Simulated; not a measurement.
OSSe (SMILES O=S=[Se])

```xyz
3

O    -0.7790    1.2519   -0.8599
S    -0.0871    0.0687   -0.2729
Se    0.3027    0.1002    1.7642
```

Geometry: r2SCAN-D4/def2-SVP.

All numbers below come from isolated molecule in a Gaussian basis; Kohn-Sham density functional theory, functional PBE0.

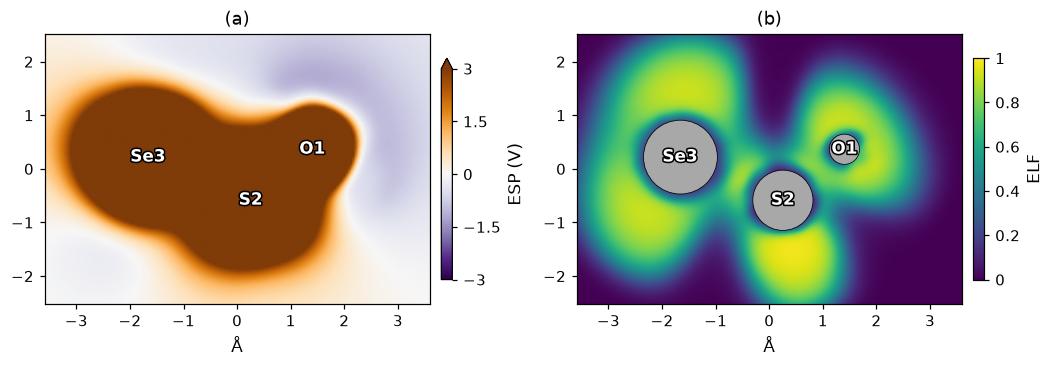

Figure 1. (a) electrostatic potential; (b) ELF on the molecular plane. Grey discs cover the atomic cores in the ELF map.

> Describe what can be read from this map.

The plane passes through O, S and Se nuclei.
S–O (1.49 Å): the ELF peaks at about 0.80 between the atoms: a short, strongly polar bond.
Se–S (2.07 Å): the ELF peaks at about 0.85 between the atoms, as expected for a covalent bond.
The ELF also peaks beside S2, Se3 and O1, away from the bonds: lone-pair regions.
In this plane, outside the dense part of the molecule, the potential is most negative (−1.2 V) near O1.

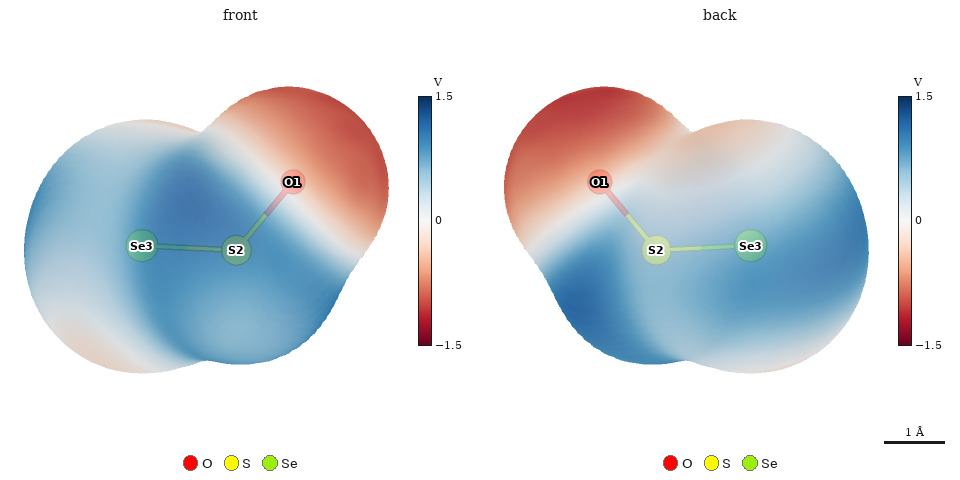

Figure 2. The molecular electrostatic potential painted on the density surface at 0.002 e/bohr³, seen from the front and from behind; red is negative and blue positive.

> Describe the electrostatic potential map.

The most negative region (about −1.1 V) lies over O1, the most positive (about +1.2 V) over S2. O1 is a likely acceptor of a hydrogen bond.

> What dipole moment does the calculation give?

Its dipole moment is 1.62 D.

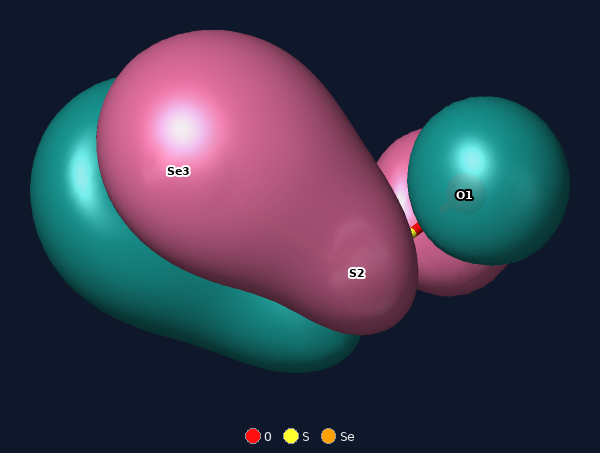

Figure 3. The HOMO−1 at ±0.1 Å⁻³ᐟ² (teal and pink are the two phases), seen at a tilt.

> What is the character of this orbital?

It lies mainly on Se3 (about 55 %), O1 (about 25 %) and S2 (about 20 %); it changes sign across the molecular plane (π type); π-bonding across S2–Se3; π-antibonding (a node) across O1–S2. Its energy is −8.51 eV.

Cost: the run behind this (3 atoms in its input) took 5.4 s of wall time on one thread of Arm Neoverse V1. Launch command: `dft run input.yaml --threads 1 --pin off --max-ram 2610MiB --events-out events.jsonl --progress --plain --runs-dir runs`. The host was shared, so the time is rough. The program was a development build.
